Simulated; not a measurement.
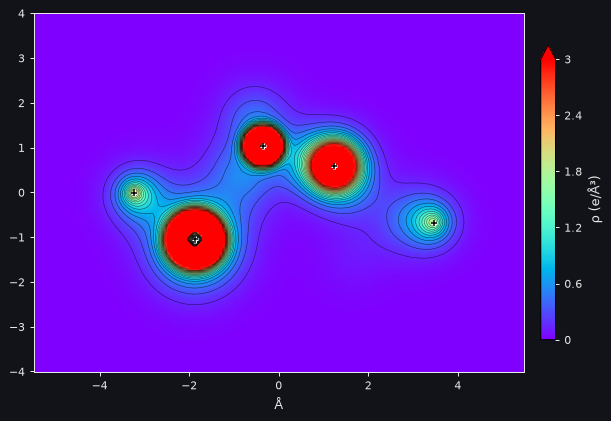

The electron density on a plane through atoms (crosses mark nuclei in the plane).

Computed with an electronic-structure code, isolated molecule in a Gaussian basis; Kohn-Sham density functional theory, functional PBE0.

Candidates:
A. C₂H₈InSi (charge +1)
B. H₇OSbSi₂
C. CH₃ClCuSn (charge +1)

Q: Which candidate gave the map?

A: Candidate B: H₇OSbSi₂ on the plane of atoms Si3, Sb2 and H10, which holds O, Sb, Si and H. Si–O (1.66 Å): the density is about 1.1 e/Å³ at the midpoint. Si–Sb (2.59 Å): ρ at the midpoint is about 0.53 e/Å³.

Timing: 3 timed runs behind this took 5.1 to 16 s of wall time each, on 2 threads of Intel Xeon 6975P-C (Granite Rapids) or Intel Xeon Platinum 8259CL (Skylake/Cascade Lake). Shared hosts; development build.
